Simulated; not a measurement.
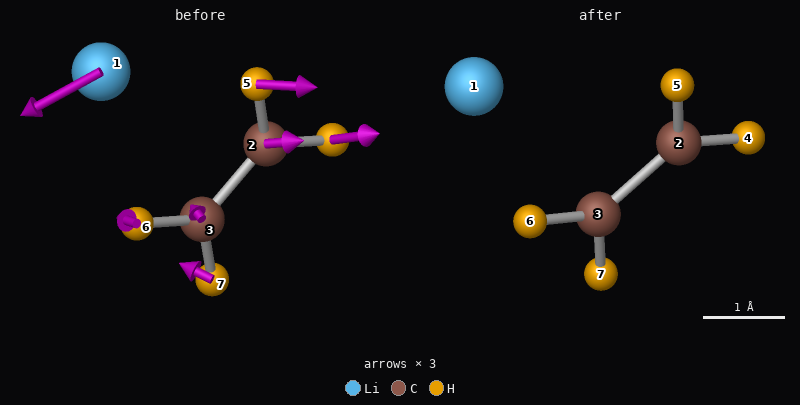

The structure of C$_{2}$H$_{4}$Li (multiplicity 2) before (left) and after (right) a relaxation, at one scale. The purple arrows give the displacements, 3 times their true length.

The picture is a ball-and-stick view, seen at a tilt.

Theory: UKS PBE-D4/def2-SVP. (force threshold 0.03 eV/Å; at most 250 steps)

**Describe what moved and what it gained.**

Li1 moves most after the best rigid fit: 0.40 Å. By element the largest moves are Li 0.40 Å, H 0.26 Å, C 0.18 Å. Among the contacts that change: Li1–C2 2.728 → 3.172 Å, C2–C3 1.230 → 1.353 Å, C2–H4 1.131 → 1.102 Å. Among the angles between lasting bonds that change: H6–C3–H7 124.3° → 116.3°, H4–C2–H5 123.6° → 116.6°, C2–C3–H6 117.8° → 121.7°. After 7 accepted moves (8 points after the start) the energy has fallen by 71.3 kJ/mol. Largest force component: 9.1 eV/Å at the start, 0.028 eV/Å at the end. The line search rejected the trial step at point 2 of the run, counted from 0.

Limits of the set-up: the start holds two separate molecules, 2.7 Å apart at their closest, whose relative position is a soft coordinate.

Run time: the run behind this (7 atoms in its input) took 14 s on 2 threads of Arm Neoverse V2. Launch command: `dft run in.yaml --threads 2 --pin off --events-out ev --progress --plain --max-ram 4352MiB`. The host was shared, and the program was a development build.
